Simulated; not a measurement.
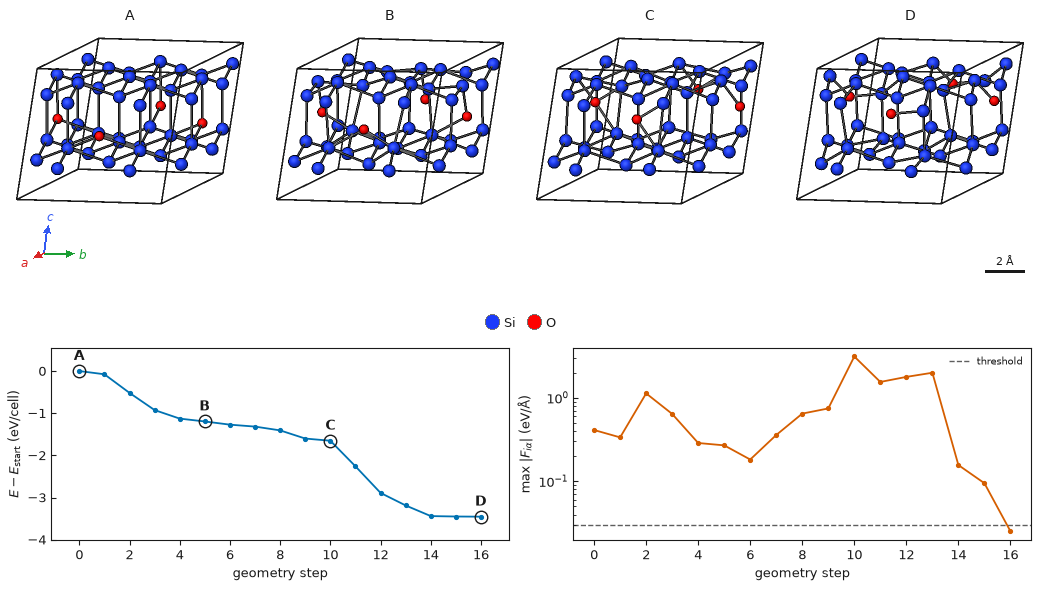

Frames of a relaxation of a defect cell of composition Si16O, marked on the history of the run. The picture is a ball-and-stick view of the conventional cell (2 times the calculation's cell) (origin shifted), seen slightly off an axis. Lengths and directions refer to the drawn axes.

It is an interstitial O in diamond Si. The run was meant to prepare an end point of a later path (interstitial hop) calculation, from a guessed geometry; whether the relaxed structure still is that end point isn't judged here.

Method: DFT PBE, scalar-relativistic, plane waves, PAW.

Input
```yaml
crystal:
  lattice:
    - [0.0, 5.43, 5.43]
    - [5.43, 0.0, 5.43]
    - [5.43, 5.43, 0.0]
  atoms:
    - { symbol: Si, position: [0.0, 0.0, 0.0] }
    - { symbol: Si, position: [0.125, 0.125, 0.125] }
    - { symbol: Si, position: [0.0, 0.0, 0.5] }
    - { symbol: Si, position: [0.125, 0.125, 0.625] }
    - { symbol: Si, position: [0.0, 0.5, 0.0] }
    - { symbol: Si, position: [0.125, 0.625, 0.125] }
    - { symbol: Si, position: [0.0, 0.5, 0.5] }
    - { symbol: Si, position: [0.125, 0.625, 0.625] }
    - { symbol: Si, position: [0.5, 0.0, 0.0] }
    - { symbol: Si, position: [0.625, 0.125, 0.125] }
    - { symbol: Si, position: [0.5, 0.0, 0.5] }
    - { symbol: Si, position: [0.625, 0.125, 0.625] }
    - { symbol: Si, position: [0.5, 0.5, 0.0] }
    - { symbol: Si, position: [0.625, 0.625, 0.125] }
    - { symbol: Si, position: [0.5, 0.5, 0.5] }
    - { symbol: Si, position: [0.625, 0.625, 0.625] }
    - { symbol: O, position: [0.3826843, 0.8726851, 0.8762801], spin: 1.0 }
magnetization:
  spin_polarized: true
basis:
  ecutwfc: 420.0
kpoints:
  mp_grid: { grid: [2, 2, 2] }
hamiltonian:
  xc: pbe
scf:
  occupations: { method: fermi_dirac, width: 0.05 }
  lower_state_search: "off"
relax:
  f_tol: 0.03
  max_steps: 60
  adjacent_minimum: "off"
output:
  write_density: true
  write_potential: true
  elf: true
  volumetric_format: npy
```

Command:
```bash
dft run input.yaml --threads 2 --pin off --max-ram 5120MiB --backend cpu --events-out ev --progress --plain --runs-dir out
```

**Describe the path.**

After 16 geometry steps the energy has fallen by 3.455 eV per cell of the calculation. Largest force component: 0.41 eV/Å at the start, 0.025 eV/Å at the end. O17 moves most: 1.38 Å along [0 1 3]. Largest moves by element: O 1.38 Å, Si 0.38 Å. The cell stays as it was. Some distances before and after: Si1–O17 2.400 → 3.533 Å, Si14–O17 2.666 → 1.664 Å, Si11–O17 2.360 → 3.071 Å, Si9–O17 2.310 → 1.664 Å. New near contacts form: Si14–O17 (2.67 → 1.66 Å). Among the angles between lasting bonds that change: Si9–Si10–Si13 109.5° → 92.3°, Si12–Si15–Si14 109.5° → 92.7°, Si14–Si15–Si16 109.5° → 121.5°. The program noted that the starting moments weren't kept. From step 0 to 5: O17 moves most (0.74 Å), energy −1.196 eV per cell of the calculation. From step 5 to 10: O17 moves most (0.85 Å), energy −0.457 eV per cell of the calculation. From step 10 to 16: O17 moves most (0.48 Å), energy −1.802 eV per cell of the calculation.

Limits of the set-up: the periodic images lie only 7.7 Å apart, so the values are limited by the cell's size.

The PBE relaxation behind this (17 atoms in its input) took 79 s (wall time) on 2 threads of AMD EPYC 9R45 (Zen 5). The host was shared, and the program was a development build.
